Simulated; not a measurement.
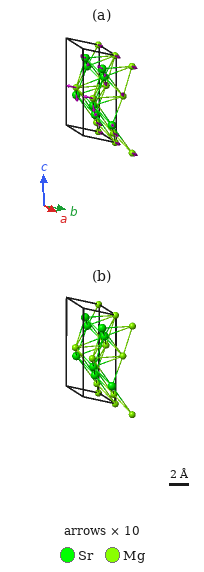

The structure of solid SrMg (a generated structure, set up in P1) (coarse preliminary run) before (top) and after (bottom) a relaxation, at one scale. The purple arrows give the displacements (the part carried along by the change of the cell is left out), 10 times their true length.

The picture is a ball-and-stick view of the cell of the calculation, reduced to other axes, repeated 2 × 1 × 1 with one cell outlined, seen slightly off an axis. Lengths and directions refer to the drawn axes.

These are results of DFT PBE, scalar-relativistic, plane waves, PAW, not measurements. (plane-wave cutoff 420 eV; k-point mesh 6 × 6 × 6; occupations gaussian; smearing width 0.2 eV; no spin polarisation; cell and atoms relaxed; force threshold 0.025 eV/Å; at most 60 steps)

What changed between the two?

The run was cut off at its time limit before the relaxation converged, so the last structure is only a point on the way. The atom that moves furthest relative to the cell is a Mg atom (0.12 Å along [−1 −2 0]). By element the largest moves are Mg 0.12 Å, Sr 0.11 Å. Cell: a 5.778 → 5.812 Å (+0.6 %), b 5.803 → 5.767 Å (−0.6 %), c 9.773 → 9.953 Å (+1.8 %), α 106.9° → 106.8°, γ 118.7° → 119.2°. Volume +1.3 %. Among the contacts that change: Sr–Sr 3.404 → 3.581 Å, Mg–Sr 3.356 → 3.514 Å, Mg–Sr 3.769 → 3.619 Å, Mg–Sr 3.872 → 4.003 Å. The space group stays P1 (No. 1). After 1 geometry step the energy has fallen by 16.8 meV per atom. Largest force component: 0.32 eV/Å at the start, 0.12 eV/Å at the end. The pressure goes from 0.56 to 0.15 GPa.

Timing: the PBE cell relaxation behind this (8 atoms in its input) was stopped at its time limit after 5.4 min of wall time on one thread of Arm Neoverse V2, with a peak memory of 1.2 GiB. The command was `dft run input.yaml --threads 1 --pin off --max-ram 2048MiB --backend cpu --events-out ev --progress --plain --runs-dir out`. The host was shared with other jobs. The program was a development build.
